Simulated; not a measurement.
# Layer-resolved density of states of Ga₂S₂ bilayer

The density of states of Ga₂S₂ bilayer, projected onto the atoms of each layer (PBE-D3(BJ), 24 × 24 k-points in the plane). Symbols along the top name the layers, the dashed line is the valence edge. The brightest or darkest 1 % of values share one colour.

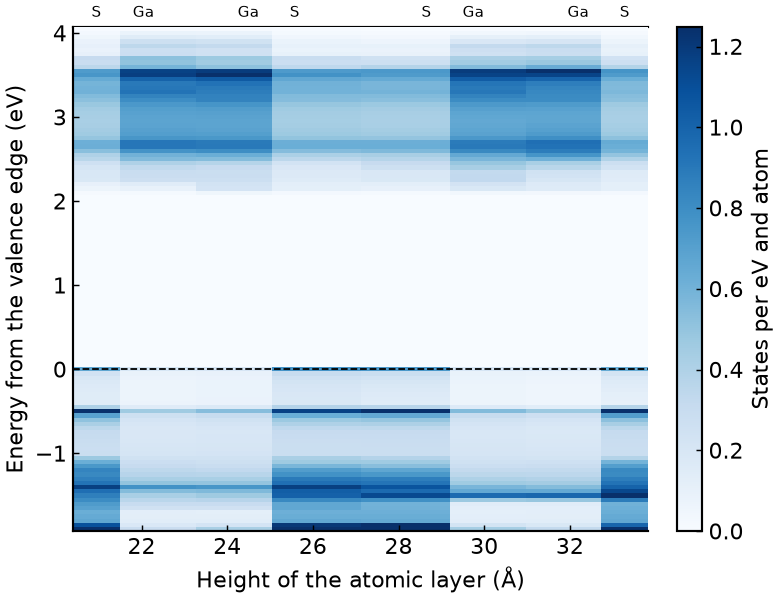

On this mesh of k-points the gap is 2.08 eV, and no layer has states in it. In the top 1 eV of the valence band the S layers at 20.9, 25.6, 28.7 and 33.3 Å have the most states per atom (0.37 per eV), in the lowest 1 eV of the conduction band the Ga layers at 22.0, 24.5, 29.7 and 32.2 Å (0.52). Whether such a sheet can be made isn't tested here.

Unless a measurement is named, the values are calculated.

Cost of the run (SCF, bands and DOS, PBE-D3(BJ), GaS, 8 atoms, k-mesh 24×24×1, cutoff 420 eV): 83 s of wall time on 4 threads of Arm Neoverse V2, shared host.
